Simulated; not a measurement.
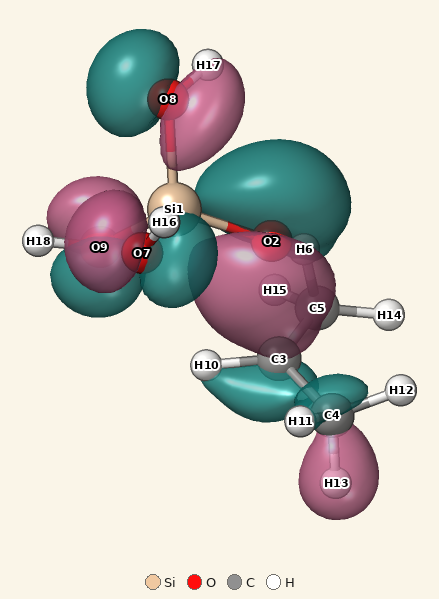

*H$_{3}$O$_{4}$Si···C$_{3}$H$_{7}$. The HOMO−1 at ±0.08 Å⁻³ᐟ² (teal and pink are the two phases), seen at an oblique angle.*

A transition-state structure; geometry: PBE0-D4/def2-TZVP.

The calculation used RKS PBE0-D4/def2-TZVPP.

The calculation's input:

```
crystal:
  periodic: [false, false, false]
  atoms:
    - {symbol: Si, position_ang: [0.468604, -1.572988, -0.724019]}
    - {symbol: O, position_ang: [0.842080, -0.232639, 0.070953]}
    - {symbol: C, position_ang: [-0.713919, 1.132010, 0.512753]}
    - {symbol: C, position_ang: [-0.249374, 2.267355, -0.303948]}
    - {symbol: C, position_ang: [-0.435526, 0.992912, 1.879494]}
    - {symbol: H, position_ang: [0.412326, 0.210965, 1.335234]}
    - {symbol: O, position_ang: [0.507261, -1.459626, -2.362673]}
    - {symbol: O, position_ang: [1.473430, -2.822635, -0.350405]}
    - {symbol: O, position_ang: [-1.107403, -1.909301, -0.367762]}
    - {symbol: H, position_ang: [-1.441427, 0.459264, 0.070968]}
    - {symbol: H, position_ang: [-0.108281, 1.988941, -1.346596]}
    - {symbol: H, position_ang: [0.669012, 2.696679, 0.096638]}
    - {symbol: H, position_ang: [-1.032392, 3.036662, -0.253723]}
    - {symbol: H, position_ang: [0.080579, 1.802059, 2.384186]}
    - {symbol: H, position_ang: [-1.099574, 0.378648, 2.477134]}
    - {symbol: H, position_ang: [1.372386, -1.577773, -2.757596]}
    - {symbol: H, position_ang: [1.868680, -2.777940, 0.520563]}
    - {symbol: H, position_ang: [-1.506561, -2.612593, -0.881203]}
basis:
  gaussian: {orbitals: def2-TZVPP}
hamiltonian: {xc: pbe0, dispersion: d4}
output: {orbitals: {seedname: orbitals}}
```

Command:

```sh
dft run in.yaml --threads 2 --pin off --events-out ev --progress --plain --max-ram 20480MiB --backend cuda --devices 0, --max-vram 18GiB
```

What is the character of this orbital?

By Hirshfeld shares it lies mainly on O2 (about 50 %), O8 (about 15 %), O7 (about 10 %) and O9 (about 5 %); largely a combination of lone pairs on O2, O8, O7 and O9. Its energy is −8.06 eV.

Timing: the PBE0-D4/def2-TZVPP run behind this (18 atoms in its input) took 2.2 s of wall time on one NVIDIA H100 GPU, with 2 threads of AMD EPYC 7R13. The host and GPU were shared with other jobs. The program was a development build.
